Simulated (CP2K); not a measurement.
**A workflow on CaBr (SMILES [Ca][Br])**

We compute energy and forces (UPBE/DZVP-MOLOPT-SR-GTH), then energy and gradient (UPBE/DZVP-MOLOPT-SR-GTH), then energy and gradient (UPBE/DZVP-MOLOPT-SR-GTH), then energy and forces (UPBE/DZVP-MOLOPT-SR-GTH) of CaBr. The setting varied is the vacuum round the molecule. 

The calculation is run with CP2K 2026.2.

3 further runs of the same task are left out: 3 set aside as unsound or not needed.

## Step 1: Starting point

CaBr: 2 atoms, total charge 0, spin state doublet. SMILES: `[Ca][Br]`. The shape is that of a PBE0-D4/def2-TZVP optimisation.

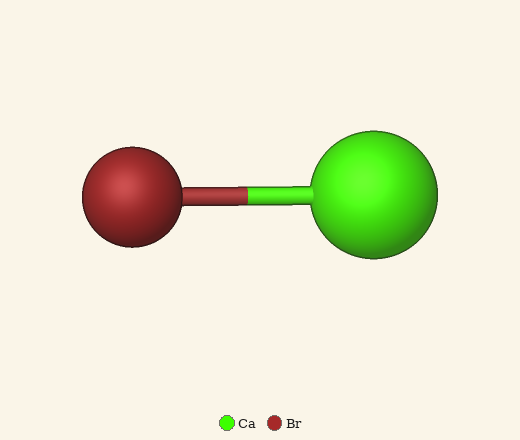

The structure, seen from a chosen angle (calcium green, bromine red).

## Step 2: Energy and forces at UPBE/DZVP-MOLOPT-SR-GTH (core potential) (run 4)

Contents of job.inp:

```
&GLOBAL
 PROJECT job
 RUN_TYPE ENERGY_FORCE
 PRINT_LEVEL MEDIUM
&END
&FORCE_EVAL
 METHOD QS
 &DFT
  BASIS_SET_FILE_NAME BASIS_MOLOPT
  POTENTIAL_FILE_NAME GTH_POTENTIALS
  MULTIPLICITY 2
  SPIN_POLARIZED T
  &QS
   METHOD GPW
   EPS_DEFAULT 1.0E-10
  &END
  &MGRID
   CUTOFF 400
   REL_CUTOFF 50
   NGRIDS 4
  &END
  &POISSON
   PERIODIC NONE
   POISSON_SOLVER MULTIPOLE
  &END
  &SCF
   SCF_GUESS ATOMIC
   EPS_SCF 1.0E-06
   MAX_SCF 50
   &OT
    MINIMIZER DIIS
    PRECONDITIONER FULL_ALL
   &END
   &OUTER_SCF
    EPS_SCF 1.0E-06
    MAX_SCF 5
   &END
  &END
  &XC
   &XC_FUNCTIONAL PBE
   &END
  &END
  &PRINT
   &MOMENTS
    PERIODIC F
    REFERENCE COM
    MAX_MOMENT 1
   &END
   &MO_CUBES
    NLUMO 5
    NHOMO -1
    WRITE_CUBE F
   &END
   &HIRSHFELD OFF
   &END
  &END
 &END
 &SUBSYS
  &CELL
   ABC 6 6 8.6
   PERIODIC NONE
  &END
  &COORD
   UNIT bohr
   Ca     0.0000000     0.0000000     0.0350922
   Br     0.0000000     0.0000000     4.9400087
  &END
  &TOPOLOGY
   &CENTER_COORDINATES
   &END
  &END
  &KIND Ca
   BASIS_SET DZVP-MOLOPT-SR-GTH-q10
   POTENTIAL GTH-PBE-q10
  &END
  &KIND Br
   BASIS_SET DZVP-MOLOPT-SR-GTH-q7
   POTENTIAL GTH-PBE-q7
  &END
 &END
 &PRINT
  &FORCES ON
  &END
 &END
&END
```

Launch:

```bash
$ OMP_NUM_THREADS=2 cp2k.psmp -i job.inp -o job.out
```

Standard output, shortened:

```text
CP2K| version string:                                       CP2K version 2026.2
[...]
 GLOBAL| Method name                                                        CP2K
[...]
 GLOBAL| Run type                                                   ENERGY_FORCE
[...]
 DFT| Spin unrestricted (spin-polarized) Kohn-Sham calculation               UKS
 DFT| Multiplicity                                                             2
[...]
 DFT| Charge                                                                   0
[...]
 FUNCTIONAL| PBE:
 QS| Method:                                                                 GPW
[...]
 QS| Density cutoff [a.u.]:                                                200.0
[...]
 QS| Relative density cutoff [a.u.]:                                        25.0
[...]
                             - Atoms:                                          2
[...]
                             - Spherical basis functions:                     27
[...]
 Number of electrons:                                                          9
[...]
     1 OT DIIS     0.15E+00    0.4     0.10340346       -49.6137038157 -4.96E+01
[...]
    21 OT DIIS     0.15E+00    0.3     0.00000099       -50.1575981653 -4.11E-10
  *** SCF run converged in    21 steps ***
[...]
  Overlap energy of the core charge distribution:               0.00000000000015
  Self energy of the core charge distribution:                -99.97728748457804
  Core Hamiltonian energy:                                     23.07135588177110
  Hartree energy:                                              34.43889688391556
  Exchange-correlation energy:                                 -7.69056344637722
  Total energy:                                               -50.15759816526847
[...]
                     Mulliken Population Analysis
 #  Atom  Element  Kind  Atomic population (alpha,beta) Net charge  Spin moment
       1     Ca       1         5.271313     4.274717     0.453971     0.996596
       2     Br       2         3.728687     3.725283    -0.453971     0.003404
 # Total charge and spin        9.000000     8.000000    -0.000000     1.000000
[...]
  Dipole moment [Debye]
    X=  0.3263503E-04 Y= -0.2182989E-04 Z= -0.5075855E+01  Total=      5.0758552
[...]
 HOMO - LUMO gap [eV] :    3.250047
[...]
 ENERGY| Total FORCE_EVAL ( QS ) energy [hartree]            -50.157598165366828
 FORCES| Atomic forces [hartree/bohr]
 FORCES|   Atom     x               y               z               |f|
 FORCES|      1 -3.69467975E-08  2.57115744E-08 -1.36254723E-03   1.36254723E-03
 FORCES|      2  3.69756737E-08 -2.57275932E-08  1.35195593E-03   1.35195593E-03
 FORCES| Sum     2.88761349E-11 -1.60188096E-11 -1.05913063E-05
 FORCES| Total atomic force                                       1.05913063E-05
[...]
```

Wall time 9.6 s (2 threads of Arm Neoverse V1, shared host); peak memory 0.43 GiB.

## Step 3: Energy and gradient at UPBE/DZVP-MOLOPT-SR-GTH (core potential) (run 5)

Contents of mol.inp:

```
&GLOBAL
 PROJECT_NAME mol
 RUN_TYPE ENERGY_FORCE
 PRINT_LEVEL MEDIUM
&END GLOBAL
&FORCE_EVAL
 METHOD QUICKSTEP
 &DFT
  BASIS_SET_FILE_NAME BASIS_MOLOPT
  POTENTIAL_FILE_NAME GTH_POTENTIALS
  MULTIPLICITY 2
  UKS T
  &QS
   METHOD GPW
   EPS_DEFAULT 1.0E-10
  &END QS
  &MGRID
   CUTOFF 400
   REL_CUTOFF 50
   NGRIDS 4
  &END MGRID
  &POISSON
   PERIODIC NONE
   POISSON_SOLVER MULTIPOLE
  &END POISSON
  &SCF
   SCF_GUESS ATOMIC
   EPS_SCF 1.0E-06
   MAX_SCF 50
   &OT
    MINIMIZER DIIS
    PRECONDITIONER FULL_ALL
   &END OT
   &OUTER_SCF
    EPS_SCF 1.0E-06
    MAX_SCF 5
   &END OUTER_SCF
  &END SCF
  &XC
   &XC_FUNCTIONAL PBE
   &END XC_FUNCTIONAL
  &END XC
  &PRINT
   &MOMENTS
    PERIODIC F
    REFERENCE COM
    MAX_MOMENT 1
   &END MOMENTS
   &MO_CUBES
    NLUMO 5
    NHOMO -1
    WRITE_CUBE F
   &END MO_CUBES
   &HIRSHFELD OFF
   &END HIRSHFELD
  &END PRINT
 &END DFT
 &SUBSYS
  &CELL
   ABC 7 7 9.6
   PERIODIC NONE
  &END CELL
  &COORD
   UNIT bohr
   Ca     0.0000000     0.0000000     0.0350922
   Br     0.0000000     0.0000000     4.9400087
  &END COORD
  &TOPOLOGY
   &CENTER_COORDINATES
   &END CENTER_COORDINATES
  &END TOPOLOGY
  &KIND Ca
   BASIS_SET DZVP-MOLOPT-SR-GTH-q10
   POTENTIAL GTH-PBE-q10
  &END KIND
  &KIND Br
   BASIS_SET DZVP-MOLOPT-SR-GTH-q7
   POTENTIAL GTH-PBE-q7
  &END KIND
 &END SUBSYS
 &PRINT
  &FORCES ON
  &END FORCES
 &END PRINT
&END FORCE_EVAL
```

Launch:

```bash
$ OMP_NUM_THREADS=2 cp2k.psmp -i mol.inp > mol.out 2>&1
```

Standard output, shortened:

```text
CP2K| version string:                                       CP2K version 2026.2
[...]
 GLOBAL| Method name                                                        CP2K
[...]
 GLOBAL| Run type                                                   ENERGY_FORCE
[...]
 DFT| Spin unrestricted (spin-polarized) Kohn-Sham calculation               UKS
 DFT| Multiplicity                                                             2
[...]
 DFT| Charge                                                                   0
[...]
 FUNCTIONAL| PBE:
 QS| Method:                                                                 GPW
[...]
 QS| Density cutoff [a.u.]:                                                200.0
[...]
 QS| Relative density cutoff [a.u.]:                                        25.0
[...]
                             - Atoms:                                          2
[...]
                             - Spherical basis functions:                     27
[...]
 Number of electrons:                                                          9
[...]
     1 OT DIIS     0.15E+00    0.6     0.10336803       -49.6118799520 -4.96E+01
[...]
    21 OT DIIS     0.15E+00    0.6     0.00000082       -50.1569982063 -1.71E-10
  *** SCF run converged in    21 steps ***
[...]
  Overlap energy of the core charge distribution:               0.00000000000015
  Self energy of the core charge distribution:                -99.97728748457804
  Core Hamiltonian energy:                                     23.06590199459722
  Hartree energy:                                              34.44276789455100
  Exchange-correlation energy:                                 -7.68838061085434
  Total energy:                                               -50.15699820628402
[...]
  Dipole moment [Debye]
    X=  0.5721490E-05 Y= -0.3651281E-05 Z= -0.4873027E+01  Total=      4.8730266
[...]
 HOMO - LUMO gap [eV] :    3.364653
[...]
 ENERGY| Total FORCE_EVAL ( QS ) energy [hartree]            -50.156998206359503
 FORCES| Atomic forces [hartree/bohr]
 FORCES|   Atom     x               y               z               |f|
 FORCES|      1 -2.82663323E-08  1.96781917E-08 -1.91793899E-03   1.91793899E-03
 FORCES|      2  2.86360890E-08 -1.95171888E-08  1.91581852E-03   1.91581852E-03
 FORCES| Sum     3.69756696E-10  1.61002831E-10 -2.12046702E-06
 FORCES| Total atomic force                                       2.12046706E-06
[...]
```

Run time: 15 s. Hardware: 2 threads of Arm Neoverse V1, shared host; peak memory 0.61 GiB.

## Step 4: Energy and gradient at UPBE/DZVP-MOLOPT-SR-GTH (core potential) (run 6)

Contents of mol.inp:

```
&FORCE_EVAL
   METHOD QS
   &DFT
      BASIS_SET_FILE_NAME BASIS_MOLOPT
      POTENTIAL_FILE_NAME GTH_POTENTIALS
      MULTIPLICITY 2
      LSD T
      &QS
         METHOD GPW
         EPS_DEFAULT 1.0E-10
      &END
      &MGRID
         CUTOFF 400
         REL_CUTOFF 50
         NGRIDS 4
      &END
      &POISSON
         PERIODIC NONE
         POISSON_SOLVER MULTIPOLE
      &END
      &SCF
         SCF_GUESS ATOMIC
         EPS_SCF 1.0E-06
         MAX_SCF 50
         &OT
            MINIMIZER DIIS
            PRECONDITIONER FULL_ALL
         &END
         &OUTER_SCF
            EPS_SCF 1.0E-06
            MAX_SCF 5
         &END
      &END
      ! functional
      &XC
         &XC_FUNCTIONAL PBE
         &END
      &END
      &PRINT
         &MOMENTS
            PERIODIC F
            REFERENCE COM
            MAX_MOMENT 1
         &END
         &MO_CUBES
            NLUMO 5
            NHOMO -1
            WRITE_CUBE F
         &END
         &HIRSHFELD OFF
         &END
      &END
   &END
   &SUBSYS
      ! box in angstrom
      &CELL
         ABC 9 9 11.6
         PERIODIC NONE
      &END
      &COORD
         UNIT bohr
         Ca     0.0000000     0.0000000     0.0350922
         Br     0.0000000     0.0000000     4.9400087
      &END
      &TOPOLOGY
         &CENTER_COORDINATES
         &END
      &END
      &KIND Ca
         BASIS_SET DZVP-MOLOPT-SR-GTH-q10
         POTENTIAL GTH-PBE-q10
      &END
      &KIND Br
         BASIS_SET DZVP-MOLOPT-SR-GTH-q7
         POTENTIAL GTH-PBE-q7
      &END
   &END
   &PRINT
      &FORCES ON
      &END
   &END
&END

&GLOBAL
   PROJECT_NAME mol
   RUN_TYPE ENERGY_FORCE
   PRINT_LEVEL MEDIUM
&END
```

Launch:

```bash
$ OMP_NUM_THREADS=2 cp2k.psmp -i mol.inp -o mol.out
```

Standard output, shortened:

```text
CP2K| version string:                                       CP2K version 2026.2
[...]
 GLOBAL| Method name                                                        CP2K
[...]
 GLOBAL| Run type                                                   ENERGY_FORCE
[...]
 DFT| Spin unrestricted (spin-polarized) Kohn-Sham calculation               UKS
 DFT| Multiplicity                                                             2
[...]
 DFT| Charge                                                                   0
[...]
 FUNCTIONAL| PBE:
 QS| Method:                                                                 GPW
[...]
 QS| Density cutoff [a.u.]:                                                200.0
[...]
 QS| Relative density cutoff [a.u.]:                                        25.0
[...]
                             - Atoms:                                          2
[...]
                             - Spherical basis functions:                     27
[...]
 Number of electrons:                                                          9
[...]
     1 OT DIIS     0.15E+00    1.6     0.10335544       -49.6116389481 -4.96E+01
[...]
    22 OT DIIS     0.15E+00    1.9     0.00000046       -50.1572454591 -2.04E-10
  *** SCF run converged in    22 steps ***
[...]
  Overlap energy of the core charge distribution:               0.00000000000015
  Self energy of the core charge distribution:                -99.97728748457804
  Core Hamiltonian energy:                                     23.06157988260949
  Hartree energy:                                              34.44564129795711
  Exchange-correlation energy:                                 -7.68717915512512
  Total energy:                                               -50.15724545913643
[...]
  Dipole moment [Debye]
    X= -0.5836129E-05 Y=  0.3989329E-05 Z= -0.4736962E+01  Total=      4.7369620
[...]
 HOMO - LUMO gap [eV] :    3.413066
[...]
 ENERGY| Total FORCE_EVAL ( QS ) energy [hartree]            -50.157245459161011
 FORCES| Atomic forces [hartree/bohr]
 FORCES|   Atom     x               y               z               |f|
 FORCES|      1 -9.15722242E-08  6.15493467E-08 -2.45763928E-03   2.45763929E-03
 FORCES|      2  9.17749044E-08 -6.17043210E-08  2.46259335E-03   2.46259336E-03
 FORCES| Sum     2.02680187E-10 -1.54974307E-10  4.95406861E-06
 FORCES| Total atomic force                                       4.95406862E-06
[...]
```

Run time: 45 s. Hardware: 2 threads of Arm Neoverse V1, shared host; peak memory 1.1 GiB.

## Step 5: Energy and forces at UPBE/DZVP-MOLOPT-SR-GTH (core potential) (run 7)

Contents of run.inp:

```
&GLOBAL
  PROJECT_NAME run
  RUN_TYPE ENERGY_FORCE
  PRINT_LEVEL MEDIUM
&END GLOBAL

&FORCE_EVAL
  METHOD QUICKSTEP
  &DFT
    BASIS_SET_FILE_NAME BASIS_MOLOPT
    POTENTIAL_FILE_NAME GTH_POTENTIALS
    CHARGE 0
    MULTIPLICITY 2
    SPIN_POLARIZED T
    &QS
      METHOD GPW
      EPS_DEFAULT 1.0E-10
    &END QS
    &MGRID
      CUTOFF 400
      REL_CUTOFF 50
      NGRIDS 4
    &END MGRID
    &POISSON
      PERIODIC NONE
      POISSON_SOLVER MULTIPOLE
    &END POISSON
    &SCF
      SCF_GUESS ATOMIC
      EPS_SCF 1.0E-06
      MAX_SCF 50
      &OT ON
        MINIMIZER DIIS
        PRECONDITIONER FULL_ALL
      &END OT
      &OUTER_SCF
        EPS_SCF 1.0E-06
        MAX_SCF 5
      &END OUTER_SCF
    &END SCF
    &XC
      &XC_FUNCTIONAL PBE
      &END XC_FUNCTIONAL
    &END XC
    &PRINT
      &MOMENTS
        PERIODIC F
        REFERENCE COM
        MAX_MOMENT 1
      &END MOMENTS
      &MO_CUBES
        NLUMO 5
        NHOMO -1
        WRITE_CUBE F
      &END MO_CUBES
      &HIRSHFELD OFF
      &END HIRSHFELD
    &END PRINT
  &END DFT
  &SUBSYS
    &CELL
      ABC [angstrom] 12 12 14.6
      PERIODIC NONE
    &END CELL
    &COORD
      UNIT bohr
      Ca     0.0000000     0.0000000     0.0350922
      Br     0.0000000     0.0000000     4.9400087
    &END COORD
    &TOPOLOGY
      &CENTER_COORDINATES
      &END CENTER_COORDINATES
    &END TOPOLOGY
    &KIND Ca
      BASIS_SET DZVP-MOLOPT-SR-GTH-q10
      POTENTIAL GTH-PBE-q10
    &END KIND
    &KIND Br
      BASIS_SET DZVP-MOLOPT-SR-GTH-q7
      POTENTIAL GTH-PBE-q7
    &END KIND
  &END SUBSYS
  &PRINT
    &FORCES ON
    &END FORCES
  &END PRINT
&END FORCE_EVAL
```

Launch:

```bash
$ OMP_NUM_THREADS=2 cp2k.psmp -i run.inp -o run.out
```

Standard output, shortened:

```text
CP2K| version string:                                       CP2K version 2026.2
[...]
 GLOBAL| Method name                                                        CP2K
[...]
 GLOBAL| Run type                                                   ENERGY_FORCE
[...]
 DFT| Spin unrestricted (spin-polarized) Kohn-Sham calculation               UKS
 DFT| Multiplicity                                                             2
[...]
 DFT| Charge                                                                   0
[...]
 FUNCTIONAL| PBE:
 QS| Method:                                                                 GPW
[...]
 QS| Density cutoff [a.u.]:                                                200.0
[...]
 QS| Relative density cutoff [a.u.]:                                        25.0
[...]
                             - Atoms:                                          2
[...]
                             - Spherical basis functions:                     27
[...]
 Number of electrons:                                                          9
[...]
     1 OT DIIS     0.15E+00    2.9     0.10334426       -49.6117736491 -4.96E+01
[...]
    21 OT DIIS     0.15E+00    3.6     0.00000095       -50.1575192209 -4.01E-10
  *** SCF run converged in    21 steps ***
[...]
  Overlap energy of the core charge distribution:               0.00000000000015
  Self energy of the core charge distribution:                -99.97728748457804
  Core Hamiltonian energy:                                     23.05980420927656
  Hartree energy:                                              34.44674342015247
  Exchange-correlation energy:                                 -7.68677936579099
  Total energy:                                               -50.15751922093986
[...]
  Dipole moment [Debye]
    X= -0.1336977E-04 Y=  0.9134988E-05 Z= -0.4682579E+01  Total=      4.6825789
[...]
 HOMO - LUMO gap [eV] :    3.428874
[...]
 ENERGY| Total FORCE_EVAL ( QS ) energy [hartree]            -50.157519221051153
 FORCES| Atomic forces [hartree/bohr]
 FORCES|   Atom     x               y               z               |f|
 FORCES|      1 -2.20221058E-07  1.48447787E-07 -2.74081175E-03   2.74081176E-03
 FORCES|      2  2.20129299E-07 -1.48945105E-07  2.74575423E-03   2.74575424E-03
 FORCES| Sum    -9.17589930E-11 -4.97317933E-10  4.94248067E-06
 FORCES| Total atomic force                                       4.94248069E-06
[...]
```

Run time: 79 s. Hardware: 2 threads of Arm Neoverse V1, shared host; peak memory 2.1 GiB.

## Step 6: Overview of the runs

```
run  vacuum round the molecule            cell  energy (Eh)  dipole moment (D)  HOMO energy (eV)  LUMO energy (eV)  wall time
  4                          3     (6, 6, 8.6)   -50.157598               5.08             -3.37             -2.45      9.6 s
  5                        3.5     (7, 7, 9.6)   -50.156998               4.87             -3.48             -2.52       15 s
  6                        4.5    (9, 9, 11.6)   -50.157245               4.74             -3.61             -2.64       45 s
  7                          6  (12, 12, 14.6)   -50.157519               4.68             -3.69             -2.72       79 s
```

Convergence of the total energy of doublet CaBr with the vacuum round the molecule, against the last point:

```
vacuum round the molecule  from the last (mEh)  wall time
                      3 Å               -0.079      9.6 s
                    3.5 Å               +0.521       15 s
                    4.5 Å               +0.274       45 s
                      6 Å               +0.000       79 s
```

Convergence of the dipole moment of doublet CaBr with the vacuum round the molecule, against the last point:

```
vacuum round the molecule  from the last (D)  wall time
                      3 Å            +0.3933      9.6 s
                    3.5 Å            +0.1904       15 s
                    4.5 Å            +0.0544       45 s
                      6 Å            +0.0000       79 s
```

## Step 7: Summary of results

| quantity | value |
| --- | --- |
| run 7, UPBE/DZVP-MOLOPT-SR-GTH: total energy | -50.15752 Eh |
| run 7, UPBE/DZVP-MOLOPT-SR-GTH: dipole moment | 4.68 D |
| run 7, UPBE/DZVP-MOLOPT-SR-GTH: HOMO energy (highest over α and β) | -3.69 eV |
| run 7, UPBE/DZVP-MOLOPT-SR-GTH: LUMO energy (lowest over α and β) | -2.72 eV |
| run 7, UPBE/DZVP-MOLOPT-SR-GTH: ⟨S²⟩ | 0.750 |
| run 7, UPBE/DZVP-MOLOPT-SR-GTH: largest force on an atom | 0.141 eV/Å |

For the total energy of doublet CaBr to stay within 0.5 mEh of the last point, 4.5 Å is the first point of the series from which all later ones do (45 s against 79 s). For the dipole moment of doublet CaBr to stay within 0.1 D of the last point, 4.5 Å is the first point of the series from which all later ones do (45 s against 79 s). Over the runs the total energy spans 0.016 eV. All runs together took 2.5 min, the longest 79 s.
